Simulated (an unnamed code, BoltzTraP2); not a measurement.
# Strain and the band edges of KMgI3 (invented, perovskite type)

Aim: how do the band edges of KMgI3 (invented, perovskite type) move and split under small strains? The cell was relaxed beforehand at this level; its volume lies 0.7 % over that of the starting entry.

Main program and level: unnamed code; DFT PBE, scalar-relativistic, plane waves, PAW.

### 1. Set-up

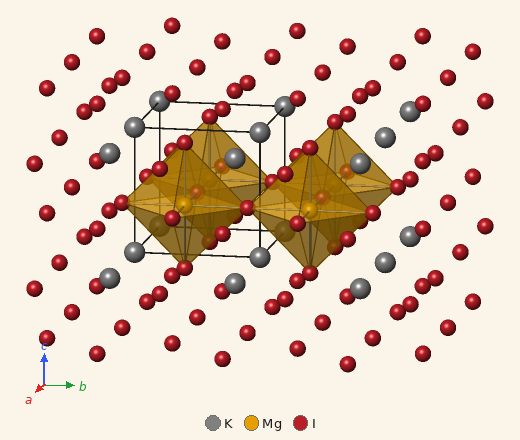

The starting structure, seen slightly off an axis (potassium grey, magnesium orange, iodine red). 2×2×1 cells are drawn. Some periodic images of atoms are drawn too.

### 2. Tight relaxation

The runs that follow take small differences, which need a base closer to rest than an ordinary relaxation gives.

input.yaml

```yaml
crystal:
  lattice:
    - [5.8542823925, 0.0, 0.0]
    - [0.0, 5.8542823925, 0.0]
    - [0.0, 0.0, 5.8542823925]
  atoms:
    - { symbol: K, position: [0.0, 0.0, 0.0] }
    - { symbol: Mg, position: [0.5, 0.5, 0.5] }
    - { symbol: I, position: [0.5, 0.5, 0.0] }
    - { symbol: I, position: [0.5, 0.0, 0.5] }
    - { symbol: I, position: [0.0, 0.5, 0.5] }
kpoints:
  mp_grid: { grid: [6, 6, 6] }
hamiltonian:
  xc: pbe
scf:
  occupations: { method: fixed }
output:
  forces: true
  stress: true
  eigenvalues: true
relax:
  adjacent_minimum: "off"
  f_tol: 0.001
  max_steps: 60
  cell: { stress_tol: 0.01 }
```

Launch:

```bash
dft run input.yaml --threads 4 --pin off --max-ram 9216MiB --backend cpu --events-out ev --progress --plain --runs-dir out
```

Numbers of over 12 decimals in the logs are rounded to 6 here.

The log of the run:

```text
Engine: dft, x86_64-unknown-linux-gnu
Pseudopotentials: kind: paw
Pseudopotential: K, paw, valence charge 9, recommended cutoff 420 eV (normal), K.paw
Pseudopotential: Mg, paw, valence charge 10, recommended cutoff 420 eV (normal), Mg.paw
Pseudopotential: I, paw, valence charge 17, recommended cutoff 420 eV (normal), I.paw
Functional definition: PBE
  parameter kappa = 0.804
[...]
cell:  # Å, volume = 200.6416 Å³
    - [5.8542823925, 0.0, 0.0]
    - [0.0, 5.8542823925, 0.0]
    - [0.0, 0.0, 5.8542823925]
  atoms:
    - { symbol: K, position: [0.0, 0.0, 0.0] }
    - { symbol: Mg, position: [0.5, 0.5, 0.5] }
    - { symbol: I, position: [0.5, 0.5, 0.0] }
    - { symbol: I, position: [0.5, 0.0, 0.5] }
    - { symbol: I, position: [0.0, 0.5, 0.5] }
[key lines of the parts left out:]
SCF converged after 7 iterations
Free energy (F): -26006.010804 eV
Fermi energy:    3.801949 eV
P = ⅓ Tr σ = 0.0007 GPa (0.007 kbar)
```

The job ended after 2 s (4 threads of AMD EPYC 9R45, shared host; peak memory 0.65 GiB; 7.2 s of CPU time).

Little changed from the start: no atom moved by 0.005 Å and no cell edge by 0.1 %.

This step gave:

```
free energy                         : -26006.0108 eV
pressure                            : 6.61e-4 GPa
energy per atom                     : -5201.2022 eV
volume per atom                     : 40.13 Å³
VBM k                               : -0.5, -0.5, -0.5
CBM k                               : 0, 0, 0
gap on the ground-state mesh        : 1.193 eV
direct gap on the ground-state mesh : 1.682 eV
```

### 3. Effective masses

The curvature is taken from levels at small steps around each extremum, in 13 directions and at two step lengths.

input.yaml, the sections that differ from step 2:

```yaml
scf:
  occupations: { method: gaussian, width: 0.01 }
  n_extra_bands: 11
output:
  eigenvalues: true
  eigenstates:
    kpoints:
      - [0.0, 0.0, 0.0]
      - [0.007453904, 0.0, 0.0]
      - [0.0, 0.007453904, 0.0]
      - [0.0, 0.0, 0.007453904]
      - [0.005270706, 0.005270706, 0.0]
      - [0.005270706, -0.005270706, 0.0]
      - [0.005270706, 0.0, 0.005270706]
      - [0.005270706, 0.0, -0.005270706]
      [... 151 more points cut here ...]
checkpoint:
  read: start.run
  write: ck
  compress: false
  write_wavefunctions: false
  write_every: 100000
# crystal, kpoints, hamiltonian: as in step 2
# relax: removed
```

The log of the run:

```text
Warning: checkpoint.read: basis.xc_grid differs: saved 2, current 1 (points along each axis for each point of the dense box; where the key is left out runs that use forces, runs that use the stress, dielectric runs by a finite field, finite-displacement phonons, runs of phonons.displacement_patterns under a GGA or a meta-GGA, phonons by method: dfpt, dielectric runs by the response, runs on support functions, runs on [...]
[...]
--- Band table (eV; the first three rows and the last of 20) ---
  k-point 0: bands = [... 31 lower, 2.9903, 3.3123, 3.3123, 3.3123, 4.9947, 7.1572, 8.8731, 8.8731, ... 7 higher]
  k-point 1: bands = [... 31 lower, 2.9292, 2.9437, 3.2490, 3.2490, 5.4667, 7.4839, 8.9999, 9.0536, ... 7 higher]
  k-point 2: bands = [... 31 lower, 2.6878, 2.8144, 3.1862, 3.1862, 6.4256, 8.2216, 9.1547, 9.3302, ... 7 higher]
  k-point 19: bands = [... 31 lower, 2.8183, 3.8020, 3.8020, 3.8020, 7.5971, 8.1740, 8.1740, 8.1740, ... 7 higher]
[key lines of the parts left out:]
SCF converged after 3 iterations
Free energy (F): -26006.010713 eV
Fermi energy:    4.398360 eV
```

Run time: 5 s. Hardware: 4 threads; peak memory 1 GiB.

Numbers from this step:

| Item | Value |
| --- | --- |
| free energy | -26006.0107 eV |
| energy per atom | -5201.2021 eV |
| gap | 1.193 eV |
| least direct gap at the extrema | 1.682 eV |

Principal masses from central differences at 0.008 and 0.03 1/Å; none where several bands meet, where no mass tensor could be fitted or where the gap at the point is too small for a parabola. Band extrema:

```
      band  point    k1    k2    k3  valleys in the zone  degeneracy  E - E_VBM (eV)  direct gap there (eV)  m1 (m_e)  m2 (m_e)  m3 (m_e)  DOS mass of one valley (m_e)  conductivity mass (m_e)  non-parabolicity (1/eV)
conduction      Γ     0     0     0                    1           1           1.193                  1.682     0.212     0.212     0.212                         0.212                    0.212                        -
   valence      R  -0.5  -0.5  -0.5                    1           3               0                  3.795         -         -         -                             -                        -                        -
   valence      Γ     0     0     0                    1           3         -0.4897                  1.682         -         -         -                             -                        -                        -
```

The refined gap is 1.193 eV, within a few meV of the value on the ground-state mesh. The valence top is threefold here, which spin–orbit coupling would split.

### 4. Strained cell: uniform, +0.5 %

Uniform scaling of the cell gives the volume potentials and the stiffness against it.

The cell differs from the one that the last finished run ended in (a 5.854 → 5.884 Å, b 5.854 → 5.884 Å, c 5.854 → 5.884 Å).

input.yaml

```yaml
crystal:
  lattice:
    - [5.8835538045, 0.0, 0.0]
    - [0.0, 5.8835538045, 0.0]
    - [0.0, 0.0, 5.8835538045]
  atoms:
    - { symbol: K, position: [0.0, 0.0, 0.0] }
    - { symbol: Mg, position: [0.5, 0.5, 0.5] }
    - { symbol: I, position: [0.5, 0.5, 0.0] }
    - { symbol: I, position: [0.5, 0.0, 0.5] }
    - { symbol: I, position: [0.0, 0.5, 0.5] }
kpoints:
  mp_grid: { grid: [4, 4, 4] }
hamiltonian:
  xc: pbe
scf:
  occupations: { method: gaussian, width: 0.01 }
  n_extra_bands: 9
output:
  forces: true
  stress: true
  eigenvalues: true
  eigenstates: { kpoints: [[0.0, 0.0, 0.0], [0.5, 0.5, 0.5]] }
  write_potential: true
  volumetric_format: npy
```

The log of the run:

```text
[...]
Crystal: 5 atoms, lattice volume = 203.666 Å³
Basis set: ecut = 420 eV, 3911 PW (Γ), exchange–correlation on 80×80×80 points (8 copies of the dense FFT grid, shifted against one another)
Bands: 44, of which v1, the nominal top of the filled ones, is band 35 counted from 1 (34 counted from 0)
Symmetry: 48 space group operations
[...]
k-points: 10 of 64
[...]
k-point 0: bands = [... 31 lower, 2.8637, 3.1724, 3.1724, 3.1724, 4.8193, 7.0020, 8.7505, 8.7505, ... 5 higher]
  k-point 1: bands = [... 31 lower, 2.6871, 2.7489, 3.0743, 3.0743, 5.7409, 7.6619, 8.9837, 9.0535, ... 5 higher]
  k-point 2: bands = [... 31 lower, 2.4408, 2.6427, 3.0363, 3.0363, 6.9626, 8.4711, 8.7275, 9.4788, ... 5 higher]
  k-point 9: bands = [... 31 lower, 2.6829, 3.6532, 3.6532, 3.6532, 7.4665, 8.0123, 8.0123, 8.0123, ... 5 higher]
[key lines of the parts left out:]
SCF converged after 6 iterations
Free energy (F): -26006.007511 eV
Fermi energy:    4.236257 eV
P = ⅓ Tr σ = -0.2726 GPa (-2.726 kbar)
```

Elapsed: 0.81 s, on 4 threads; peak memory 0.6 GiB; 2.7 s of CPU time.

From the run's Fermi level; bands 1 to 35 are filled. Levels at the listed points:

```
 k1   k2   k3  band 33 (eV)  band 34 (eV)  band 35 (eV)  band 36 (eV)  band 37 (eV)  band 38 (eV)
  0    0    0        -1.064        -1.064        -1.064         0.583         2.766         4.514
0.5  0.5  0.5       -0.5831       -0.5831       -0.5831          3.23         3.776         3.776
```

The pressure is -0.27 GPa.

The run ends at a pressure of -0.27 GPa.

### 5. Strained cell: uniform, -0.5 %

The same strain reversed: the difference of the two runs gives the linear term.

The cell differs from the one that the last finished run ended in (a 5.884 → 5.825 Å, b 5.884 → 5.825 Å, c 5.884 → 5.825 Å).

Changes to input.yaml since step 4:

```diff
@@ -2,5 +2,5 @@
   lattice:
-    - [5.8835538045, 0.0, 0.0]
-    - [0.0, 5.8835538045, 0.0]
-    - [0.0, 0.0, 5.8835538045]
+    - [5.8250109805, 0.0, 0.0]
+    - [0.0, 5.8250109805, 0.0]
+    - [0.0, 0.0, 5.8250109805]
   atoms:
```

The log of the run:

```text
[...]
Crystal: 5 atoms, lattice volume = 197.647 Å³
Basis set: ecut = 420 eV, 3887 PW (Γ), exchange–correlation on 80×80×80 points (8 copies of the dense FFT grid, shifted against one another)
Bands: 44, of which v1, the nominal top of the filled ones, is band 35 counted from 1 (34 counted from 0)
Symmetry: 48 space group operations
[...]
k-points: 10 of 64
[...]
k-point 0: bands = [... 31 lower, 3.1201, 3.4557, 3.4557, 3.4557, 5.1715, 7.3171, 8.9978, 8.9978, ... 5 higher]
  k-point 1: bands = [... 31 lower, 2.9320, 2.9953, 3.3495, 3.3495, 6.0945, 8.0084, 9.2519, 9.2938, ... 5 higher]
  k-point 2: bands = [... 31 lower, 2.6710, 2.8806, 3.3074, 3.3074, 7.3587, 8.7838, 9.0404, 9.7260, ... 5 higher]
  k-point 9: bands = [... 31 lower, 2.9566, 3.9548, 3.9548, 3.9548, 7.7304, 8.3384, 8.3384, 8.3384, ... 5 higher]
[key lines of the parts left out:]
SCF converged after 6 iterations
Free energy (F): -26006.007360 eV
Fermi energy:    4.563167 eV
P = ⅓ Tr σ = 0.2954 GPa (2.954 kbar)
```

Wall time 0.8 s (4 threads); peak memory 0.59 GiB; 2.6 s of CPU time.

From the run's Fermi level; bands 1 to 35 are filled. Levels at the listed points:

```
 k1   k2   k3  band 33 (eV)  band 34 (eV)  band 35 (eV)  band 36 (eV)  band 37 (eV)  band 38 (eV)
  0    0    0        -1.107        -1.107        -1.107        0.6083         2.754         4.435
0.5  0.5  0.5       -0.6084       -0.6084       -0.6084         3.167         3.775         3.775
```

The pressure is 0.30 GPa.

The run ends at a pressure of 0.30 GPa.

### 6. Strained cell: along z, +0.5 %

A stretch along z lowers the symmetry: it can split degenerate edges and shift valleys on the z axis against those on x and y.

The cell differs from the one that the last finished run ended in (a 5.825 → 5.854 Å, b 5.825 → 5.854 Å, c 5.825 → 5.884 Å).

Changes to input.yaml since step 5:

```diff
@@ -2,5 +2,5 @@
   lattice:
-    - [5.8250109805, 0.0, 0.0]
-    - [0.0, 5.8250109805, 0.0]
-    - [0.0, 0.0, 5.8250109805]
+    - [5.8542823925, 0.0, 0.0]
+    - [0.0, 5.8542823925, 0.0]
+    - [0.0, 0.0, 5.8835538045]
   atoms:
```

The log of the run:

```text
[...]
Crystal: 5 atoms, lattice volume = 201.645 Å³
Basis set: ecut = 420 eV, 3895 PW (Γ), exchange–correlation on 80×80×80 points (8 copies of the dense FFT grid, shifted against one another)
Bands: 44, of which v1, the nominal top of the filled ones, is band 35 counted from 1 (34 counted from 0)
Symmetry: 16 space group operations
[...]
k-points: 18 of 64
[...]
k-point 0: bands = [... 31 lower, 2.9494, 3.2634, 3.2634, 3.2698, 4.9357, 7.1052, 8.8266, 8.8378, ... 5 higher]
  k-point 1: bands = [... 31 lower, 2.7705, 2.8302, 3.1673, 3.1673, 5.8493, 7.7732, 9.0706, 9.1400, ... 5 higher]
  k-point 2: bands = [... 31 lower, 2.5256, 2.7238, 3.1292, 3.1292, 7.0660, 8.5565, 8.8352, 9.5606, ... 5 higher]
  k-point 17: bands = [... 31 lower, 2.7728, 3.7479, 3.7479, 3.7609, 7.5536, 8.0908, 8.1341, 8.1341, ... 5 higher]
[key lines of the parts left out:]
SCF converged after 7 iterations
Free energy (F): -26006.009610 eV
Fermi energy:    4.348270 eV
P = ⅓ Tr σ = -0.0916 GPa (-0.916 kbar)
```

Elapsed: 1.2 s, on 4 threads; peak memory 0.64 GiB; 4.1 s of CPU time.

From the run's Fermi level; bands 1 to 35 are filled. Levels at the listed points:

```
 k1   k2   k3  band 33 (eV)  band 34 (eV)  band 35 (eV)  band 36 (eV)  band 37 (eV)  band 38 (eV)
  0    0    0        -1.085        -1.085        -1.079        0.5874         2.757         4.478
0.5  0.5  0.5       -0.6004       -0.6004       -0.5874         3.205         3.743         3.786
```

At this level the gap is 1.17 eV on the k-mesh of the self-consistent run, which can miss the band edges.

### 7. Strained cell: along z, -0.5 %

The same strain reversed: the difference of the two runs gives the linear term.

The cell differs from the one that the last finished run ended in (c 5.884 → 5.825 Å).

Changes to input.yaml since step 6:

```diff
@@ -4,3 +4,3 @@
     - [0.0, 5.8542823925, 0.0]
-    - [0.0, 0.0, 5.8835538045]
+    - [0.0, 0.0, 5.8250109805]
   atoms:
```

The log of the run:

```text
[...]
Crystal: 5 atoms, lattice volume = 199.638 Å³
Basis set: ecut = 420 eV, 3887 PW (Γ), exchange–correlation on 80×80×80 points (8 copies of the dense FFT grid, shifted against one another)
Bands: 44, of which v1, the nominal top of the filled ones, is band 35 counted from 1 (34 counted from 0)
Symmetry: 16 space group operations
[...]
k-points: 18 of 64
[...]
k-point 0: bands = [... 31 lower, 3.0363, 3.3556, 3.3622, 3.3622, 5.0531, 7.2101, 8.9088, 8.9202, ... 5 higher]
  k-point 1: bands = [... 31 lower, 2.8464, 2.9119, 3.2539, 3.2539, 5.9847, 7.8926, 9.1633, 9.2053, ... 5 higher]
  k-point 2: bands = [... 31 lower, 2.5840, 2.7974, 3.2119, 3.2119, 7.2537, 8.6971, 8.9293, 9.6422, ... 5 higher]
  k-point 17: bands = [... 31 lower, 2.8642, 3.8440, 3.8571, 3.8571, 7.6415, 8.2136, 8.2136, 8.2579, ... 5 higher]
[key lines of the parts left out:]
SCF converged after 6 iterations
Free energy (F): -26006.009573 eV
Fermi energy:    4.455143 eV
P = ⅓ Tr σ = 0.0976 GPa (0.976 kbar)
```

Elapsed: 1.2 s, on 4 threads; peak memory 0.64 GiB.

From the run's Fermi level; bands 1 to 35 are filled. Levels at the listed points:

```
 k1   k2   k3  band 33 (eV)  band 34 (eV)  band 35 (eV)  band 36 (eV)  band 37 (eV)  band 38 (eV)
  0    0    0          -1.1        -1.093        -1.093         0.598         2.755         4.454
0.5  0.5  0.5       -0.6111       -0.5981       -0.5981         3.186         3.758         3.758
```

The run ends at a pressure of 0.10 GPa.

### 8. Strained cell: shear along [111], +0.5 %

A shear along [111] gives the trigonal potential and C44.

The cell differs from the one that the last finished run ended in (c 5.825 → 5.854 Å, α 90.0 → 89.4°, β 90.0 → 89.4°, γ 90.0 → 89.4°).

Changes to input.yaml since step 7:

```diff
@@ -2,5 +2,5 @@
   lattice:
-    - [5.8542823925, 0.0, 0.0]
-    - [0.0, 5.8542823925, 0.0]
-    - [0.0, 0.0, 5.8250109805]
+    - [5.8542823925, 0.029271412, 0.029271412]
+    - [0.029271412, 5.8542823925, 0.029271412]
+    - [0.029271412, 0.029271412, 5.8542823925]
   atoms:
```

The log of the run:

```text
[...]
Crystal: 5 atoms, lattice volume = 200.627 Å³
Basis set: ecut = 420 eV, 3899 PW (Γ), exchange–correlation on 80×80×80 points (8 copies of the dense FFT grid, shifted against one another)
Bands: 44, of which v1, the nominal top of the filled ones, is band 35 counted from 1 (34 counted from 0)
Symmetry: 12 space group operations
[...]
k-points: 13 of 64
[...]
k-point 0: bands = [... 31 lower, 3.0271, 3.2720, 3.3381, 3.3381, 4.9941, 7.1575, 8.8589, 8.8589, ... 5 higher]
  k-point 1: bands = [... 31 lower, 2.8120, 2.8795, 3.1756, 3.2487, 5.9168, 7.8324, 9.1057, 9.1845, ... 5 higher]
  k-point 2: bands = [... 31 lower, 2.5612, 2.7612, 3.1299, 3.2128, 7.1593, 8.6277, 8.8803, 9.6044, ... 5 higher]
  k-point 12: bands = [... 31 lower, 2.8181, 3.7985, 3.8074, 3.8074, 7.5984, 8.1513, 8.1513, 8.2199, ... 5 higher]
[key lines of the parts left out:]
SCF converged after 6 iterations
Free energy (F): -26006.008299 eV
Fermi energy:    4.400795 eV
P = ⅓ Tr σ = 0.0042 GPa (0.042 kbar)
```

The job ended after 0.95 s (4 threads; peak memory 0.62 GiB).

From the run's Fermi level; bands 1 to 35 are filled. Levels at the listed points:

```
 k1   k2   k3  band 33 (eV)  band 34 (eV)  band 35 (eV)  band 36 (eV)  band 37 (eV)  band 38 (eV)
  0    0    0        -1.129        -1.063        -1.063        0.5933         2.757         4.458
0.5  0.5  0.5       -0.6023       -0.5934       -0.5934         3.198         3.751         3.751
```

The run ends at a pressure of 0.00 GPa.

(Part 1 of 2 ends here.)

[Launcher and loader lines and one remark on files are left out of these logs.]

[Logs are printed without paths, hosts, clocks, repeated set-up lines and the standing remarks that a program may print on its own settings, such as how far it seeks lower states.]

[Hosts, paths, dates, database ids (printed as entryN), source tags and the programs' standing remarks are cut or masked in the printed files.]
